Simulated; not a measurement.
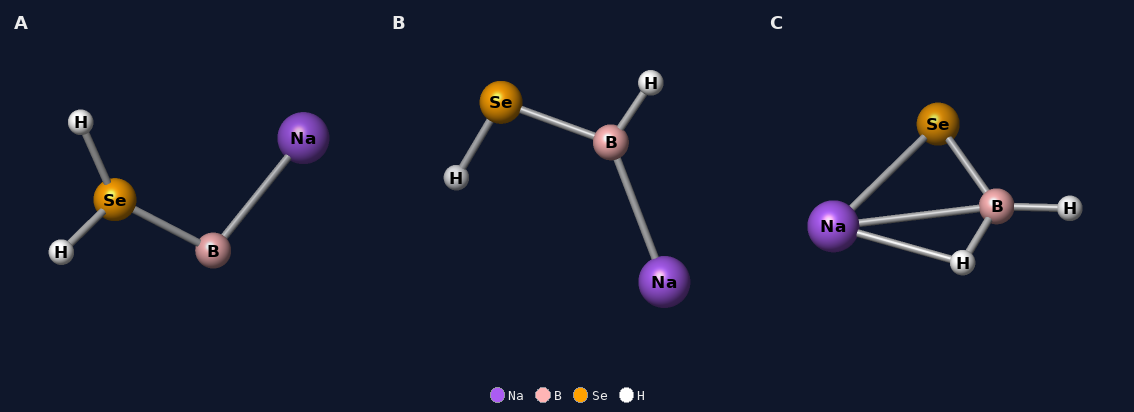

3 stationary structures of one formula. Geometries: PBE0-D4/def2-TZVP. Electronic energies: r2SCAN-D4/def2-TZVPP, without zero-point energy. No frequency run is at hand to confirm each as a minimum.

Which is lowest in energy, and by how much?

Answer. C is lowest (Cs); B lies 53.5 kcal/mol above it (Cs), A lies 135.8 kcal/mol above it (C1).

Time and hardware: 3 timed runs behind this (r2SCAN-D4/def2-TZVPP; inputs of 5 atoms) took 6.5 s of wall time each, on 2 threads of Arm Neoverse N1. The hosts were shared, and the program was a development build.
